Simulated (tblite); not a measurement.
# Run report: C₇H₁₄BFSi, geometry relaxation

The run: geometry relaxation of C₇H₁₄BFSi. Method and program: GFN2-xTB geometry optimisation, gas phase (tblite 0.8.0).

It belongs to a series of runs on one base structure; here: H on Si replaced by nPr.

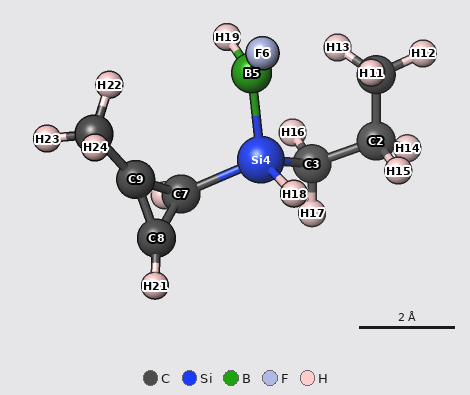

*The input geometry (ball-and-stick view, seen at a tilt; atoms are numbered from 1 in the order of the input).*

Bond lengths as drawn: B–F 1.44 Å, B–H 1.18 Å, B–Si 1.92 Å, C–C 1.33 to 1.51 Å, C–H 1.09 to 1.13 Å, C–Si 1.87 Å and H–Si 1.50 Å.

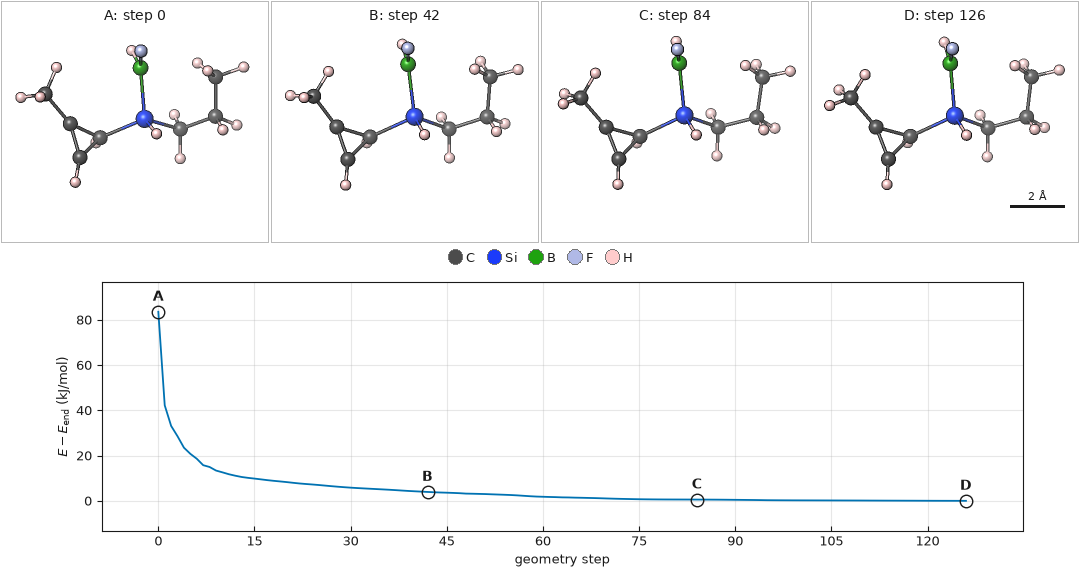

*Frames of the relaxation (ball-and-stick view, seen at a tilt) above the curves, on which the letters mark them (steps are counted from 0).*

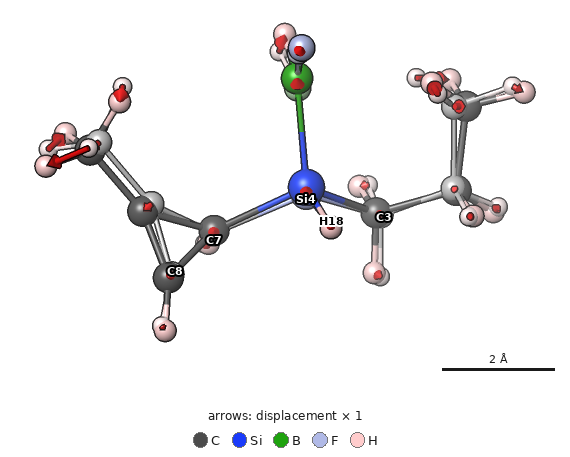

*Start (faint) and end (solid) with the displacements as red arrows, at true length (ball-and-stick view, seen at a tilt). The two geometries are laid on each other by the best rigid fit.*

H24 moves most after the best rigid fit: 0.98 Å. By element the largest moves are H 0.98 Å, C 0.34 Å, B 0.33 Å, Si 0.25 Å, F 0.22 Å. Among the contacts that change: B5–F6 1.439 → 1.322 Å, Si4–B5 1.922 → 1.978 Å, C3–Si4 1.868 → 1.917 Å, C9–C10 1.507 → 1.464 Å. Among the angles that change: C7–C9–C10 151.2° → 141.6°, Si4–C7–C9 112.7° → 120.6°, C8–C9–C10 145.8° → 153.5°. Over 126 geometry steps the energy falls by 83.6 kJ/mol. Largest force component: 2.8 eV/Å at the start, 0.009 eV/Å at the end. (Atoms are counted from 1 in the order of the input.)

The input that produced these results follows, with the program's output.

## Input
```
{"job": {"kind": "relax", "xc": "GFN2-xTB", "basis": "xTB"}, "charge": 0, "multiplicity": 1}
C      2.966500     0.468700     0.329500
C      2.729000    -0.927400    -0.144300
C      1.527900    -1.036300    -1.009100
Si     0.017700    -0.471900    -0.065900
B      0.216100     1.396100     0.339200
F      0.014100     1.879500     1.679200
C     -1.558500    -0.715600    -1.044700
C     -2.696200    -1.346000    -0.342000
C     -2.727100    -0.024300    -0.432000
C     -3.493400     1.230000    -0.098800
H      2.456000     0.662700     1.299900
H      4.056000     0.587800     0.530400
H      2.626300     1.196200    -0.453900
H      3.609700    -1.365700    -0.707200
H      2.631400    -1.569100     0.766300
H      1.678700    -0.374600    -1.881700
H      1.356800    -2.079800    -1.375200
H     -0.029100    -1.234000     1.228100
H      0.288000     2.185600    -0.541400
H     -1.465000    -0.761100    -2.130700
H     -3.192900    -2.250900     0.003800
H     -2.825100     2.118500    -0.094400
H     -4.220300     1.377100    -0.893100
H     -3.978300     1.074400     0.879100
```

The first line tells a small driver script what to run in tblite; the rest is the geometry in Å.

Launched with:
```bash
OMP_NUM_THREADS=1 python <driver script> task.json out
```

## The program's output
```
step      E/eV     max force
  0    -808.66231    2.978
  1    -809.09090    1.411
  2    -809.18519    1.149
  3    -809.23269    0.636
  4    -809.28499    1.205
  5    -809.31312    0.809
  6    -809.33555    0.658
  7    -809.36509    0.279
  8    -809.37332    0.270
  9    -809.38959    0.236
 10    -809.39779    0.210
 11    -809.40643    0.177
 12    -809.41322    0.167
 13    -809.41911    0.151
 14    -809.42310    0.128
 15    -809.42643    0.115
 16    -809.42995    0.126
 17    -809.43356    0.154
 18    -809.43670    0.150
 19    -809.43947    0.128
 20    -809.44240    0.129
 21    -809.44567    0.148
 22    -809.44872    0.151
 23    -809.45116    0.136
 24    -809.45337    0.152
 25    -809.45580    0.148
 26    -809.45848    0.143
 27    -809.46117    0.139
 28    -809.46364    0.148
 29    -809.46590    0.138
 30    -809.46796    0.106
 31    -809.46974    0.095
 32    -809.47135    0.099
 33    -809.47290    0.107
 34    -809.47445    0.098
 35    -809.47596    0.086
 36    -809.47753    0.091
 37    -809.47928    0.112
 38    -809.48120    0.111
 39    -809.48303    0.097
 40    -809.48460    0.106
 41    -809.48608    0.122
 42    -809.48761    0.119
 43    -809.48902    0.119
 44    -809.49015    0.074
 45    -809.49105    0.121
 46    -809.49207    0.142
 47    -809.49334    0.123
 48    -809.49521    0.082
 49    -809.49577    0.054
 50    -809.49654    0.052
 51    -809.49730    0.090
 52    -809.49843    0.109
 53    -809.49950    0.075
 54    -809.50055    0.076
 55    -809.50172    0.068
 56    -809.50331    0.127
 57    -809.50528    0.139
 58    -809.50721    0.107
 59    -809.50875    0.067
 60    -809.50965    0.093
 61    -809.51060    0.127
 62    -809.51137    0.079
 63    -809.51245    0.059
 64    -809.51284    0.063
 65    -809.51370    0.063
 66    -809.51428    0.052
 67    -809.51497    0.048
 68    -809.51567    0.057
 69    -809.51656    0.079
 70    -809.51753    0.067
 71    -809.51843    0.060
 72    -809.51918    0.057
 73    -809.51981    0.059
 74    -809.52044    0.049
 75    -809.52099    0.041
 76    -809.52136    0.044
 77    -809.52167    0.038
 78    -809.52190    0.029
 79    -809.52207    0.023
 80    -809.52218    0.022
 81    -809.52226    0.023
 82    -809.52234    0.021
 83    -809.52243    0.020
 84    -809.52254    0.022
 85    -809.52264    0.021
 86    -809.52275    0.022
 87    -809.52290    0.026
 88    -809.52312    0.035
 89    -809.52339    0.045
 90    -809.52370    0.039
 91    -809.52399    0.035
 92    -809.52429    0.054
 93    -809.52458    0.051
 94    -809.52499    0.053
 95    -809.52543    0.036
 96    -809.52563    0.034
 97    -809.52582    0.032
 98    -809.52595    0.030
 99    -809.52608    0.026
100    -809.52617    0.020
101    -809.52624    0.018
102    -809.52631    0.016
103    -809.52638    0.018
104    -809.52646    0.026
105    -809.52655    0.030
106    -809.52664    0.026
107    -809.52672    0.023
108    -809.52680    0.024
109    -809.52689    0.023
110    -809.52700    0.029
111    -809.52713    0.048
112    -809.52724    0.033
113    -809.52734    0.023
114    -809.52744    0.024
115    -809.52751    0.024
116    -809.52761    0.021
117    -809.52770    0.019
118    -809.52778    0.019
119    -809.52788    0.019
120    -809.52799    0.021
121    -809.52808    0.022
122    -809.52815    0.016
123    -809.52820    0.012
124    -809.52824    0.012
125    -809.52828    0.013
126    -809.52831    0.010
```

## Trajectory as extended XYZ (Å, eV, eV/Å), 4 of the 127 frames kept, from step=0 to step=126
```
24
Properties=species:S:1:pos:R:3:forces:R:3 step=0 energy=-808.66231
C     2.9665    0.4687    0.3295    0.7310   1.1420   0.2780
C     2.7290   -0.9274   -0.1443    1.2640  -1.9160   0.5100
C     1.5279   -1.0363   -1.0091   -0.6060  -0.7670  -1.2580
Si    0.0177   -0.4719   -0.0659    0.0360  -0.2850   1.2320
B     0.2161    1.3961    0.3392   -0.6730   1.5250   2.1990
F     0.0141    1.8795    1.6792    0.5140  -0.7260  -2.8420
C    -1.5585   -0.7156   -1.0447    1.0550   0.2530  -0.5350
C    -2.6962   -1.3460   -0.3420   -1.5080   0.8180   0.4780
C    -2.7271   -0.0243   -0.4320   -1.4880  -0.8880   0.6600
C    -3.4934    1.2300   -0.0988    1.1510  -0.6180  -0.2130
H     2.4560    0.6627    1.2999    0.1800   0.0060  -0.8500
H     4.0560    0.5878    0.5304   -0.7220   0.2880  -0.2070
H     2.6263    1.1962   -0.4539    0.5130  -0.4610   0.8740
H     3.6097   -1.3657   -0.7072   -0.5720   0.6930   0.5100
H     2.6314   -1.5691    0.7663   -0.0420   0.1930  -0.6630
H     1.6787   -0.3746   -1.8817   -0.0950  -0.4700   0.1370
H     1.3568   -2.0798   -1.3752    0.4070   0.7800   0.1290
H    -0.0291   -1.2340    1.2281   -0.1140  -0.1320  -0.3920
H     0.2880    2.1856   -0.5414    0.0730   0.2930   0.5980
H    -1.4650   -0.7611   -2.1307   -0.2470  -0.1030  -0.0760
H    -3.1929   -2.2509    0.0038    0.6040   0.6440  -0.3590
H    -2.8251    2.1185   -0.0944   -0.3680  -0.6300   0.1980
H    -4.2203    1.3771   -0.8931   -0.2430   0.0730   0.1330
H    -3.9783    1.0744    0.8791    0.1510   0.2850  -0.5420
24
Properties=species:S:1:pos:R:3:forces:R:3 step=42 energy=-809.48761
C     3.1536    0.4424    0.2834    0.0010  -0.0230  -0.0110
C     2.8114   -0.9535   -0.2239   -0.0020  -0.0010   0.0050
C     1.4718   -1.0282   -0.9518    0.0110   0.0110   0.0200
Si   -0.0096   -0.4061    0.0907   -0.0160   0.1170  -0.0100
B     0.1214    1.5351    0.4606    0.0000   0.0060   0.0090
F    -0.0774    2.0037    1.6803   -0.0080  -0.0060   0.0250
C    -1.5867   -0.7001   -0.9295   -0.0510  -0.0800  -0.0090
C    -2.7938   -1.4018   -0.3347    0.0270   0.0560  -0.0090
C    -2.8882   -0.1126   -0.4343   -0.0550  -0.0440   0.0550
C    -3.5502    1.1695   -0.1776   -0.0140   0.0380  -0.0010
H     2.4296    0.7743    1.0269    0.0100  -0.0090  -0.0110
H     4.1387    0.4410    0.7469   -0.0040   0.0290  -0.0190
H     3.1539    1.1645   -0.5310    0.0120  -0.0420  -0.0130
H     3.6045   -1.2806   -0.9037    0.0080  -0.0170   0.0380
H     2.7961   -1.6437    0.6221    0.0050   0.0020   0.0000
H     1.5412   -0.4437   -1.8715   -0.0370   0.0260   0.0150
H     1.3003   -2.0608   -1.2572    0.0080   0.0050  -0.0010
H    -0.1312   -1.2569    1.2945    0.0510  -0.0430  -0.0010
H     0.3091    2.3904   -0.3343    0.0150  -0.0250   0.0010
H    -1.4619   -0.7782   -2.0099   -0.0170   0.0260  -0.0350
H    -3.1869   -2.3511   -0.0662    0.0220   0.0340  -0.0070
H    -2.7991    1.9479   -0.0419    0.0070   0.0110   0.0230
H    -4.1880    1.4588   -1.0143    0.0260  -0.0450  -0.0290
H    -4.1704    1.1096    0.7173    0.0030  -0.0220  -0.0330
24
Properties=species:S:1:pos:R:3:forces:R:3 step=84 energy=-809.52254
C     3.2726    0.4234    0.1535   -0.0040  -0.0020   0.0000
C     2.7866   -0.9721   -0.2122   -0.0040   0.0010  -0.0070
C     1.4523   -0.9540   -0.9532    0.0040  -0.0010  -0.0050
Si   -0.0119   -0.3583    0.1293    0.0040  -0.0100  -0.0190
B     0.1335    1.5530    0.6108    0.0090  -0.0020   0.0090
F    -0.1504    1.9491    1.8395    0.0050   0.0070   0.0090
C    -1.5973   -0.6818   -0.8761   -0.0070   0.0110   0.0010
C    -2.7776   -1.4032   -0.2549    0.0100   0.0050  -0.0060
C    -2.9212   -0.1243   -0.4025   -0.0050  -0.0030   0.0180
C    -3.6521    1.1353   -0.2520    0.0060  -0.0100  -0.0050
H     2.5548    0.9253    0.8026   -0.0120  -0.0020   0.0010
H     4.2274    0.3731    0.6730    0.0000   0.0050  -0.0060
H     3.3992    1.0279   -0.7425   -0.0030   0.0050   0.0060
H     3.5460   -1.4508   -0.8378   -0.0020  -0.0050   0.0010
H     2.6870   -1.5696    0.6965    0.0000  -0.0030  -0.0120
H     1.5468   -0.3146   -1.8329    0.0000   0.0000   0.0000
H     1.2436   -1.9576   -1.3249    0.0020  -0.0040   0.0180
H    -0.0670   -1.2785    1.2883    0.0010  -0.0060   0.0170
H     0.4186    2.4450   -0.1093   -0.0120   0.0040  -0.0100
H    -1.4738   -0.7873   -1.9557   -0.0020  -0.0050   0.0090
H    -3.1302   -2.3538    0.0589    0.0070   0.0130  -0.0100
H    -3.0018    1.8833    0.2041    0.0030  -0.0050   0.0110
H    -3.9593    1.5107   -1.2287    0.0060   0.0070  -0.0160
H    -4.5373    0.9995    0.3672   -0.0050  -0.0010  -0.0030
24
Properties=species:S:1:pos:R:3:forces:R:3 step=126 energy=-809.52831
C     3.2415    0.4497    0.1300   -0.0040  -0.0070  -0.0030
C     2.7900   -0.9602   -0.2232   -0.0050  -0.0040  -0.0020
C     1.4380   -0.9839   -0.9299   -0.0030   0.0000   0.0040
Si   -0.0133   -0.3766    0.1662    0.0070  -0.0010  -0.0020
B     0.1636    1.5363    0.6355    0.0000  -0.0090  -0.0050
F     0.0307    1.9346    1.8891   -0.0020  -0.0050   0.0010
C    -1.5911   -0.6878   -0.8522   -0.0030   0.0050  -0.0030
C    -2.7896   -1.4025   -0.2603   -0.0030   0.0040   0.0010
C    -2.9208   -0.1222   -0.4053   -0.0040   0.0010   0.0030
C    -3.6429    1.1440   -0.2743    0.0030  -0.0010   0.0020
H     2.5320    0.9233    0.8089   -0.0030   0.0060  -0.0020
H     4.2169    0.4313    0.6115    0.0040   0.0060   0.0040
H     3.3117    1.0617   -0.7668   -0.0010   0.0080  -0.0030
H     3.5470   -1.4167   -0.8682   -0.0020  -0.0020   0.0020
H     2.7312   -1.5607    0.6870    0.0020   0.0020  -0.0010
H     1.5003   -0.3691   -1.8301   -0.0040  -0.0070   0.0030
H     1.2358   -2.0020   -1.2642    0.0010   0.0050   0.0030
H    -0.0702   -1.2929    1.3288    0.0000  -0.0030   0.0010
H     0.3414    2.4286   -0.1187    0.0030  -0.0010   0.0050
H    -1.4505   -0.7915   -1.9298    0.0040  -0.0010  -0.0050
H    -3.1601   -2.3515    0.0357    0.0070  -0.0010   0.0010
H    -3.0754    1.8206    0.3673    0.0050   0.0000   0.0010
H    -3.7463    1.6195   -1.2500   -0.0020   0.0030  -0.0070
H    -4.6317    0.9881    0.1540   -0.0020   0.0000   0.0020
```

## Results in brief

```tsv
quantity	value
outcome	converged
total energy	−809.5283 eV
hardware	1 CPU thread, shared host
wall time	2.3 s
peak memory	0.18 GiB
```

Hardware used: one thread of Arm Neoverse N1. The machine was shared with other jobs.
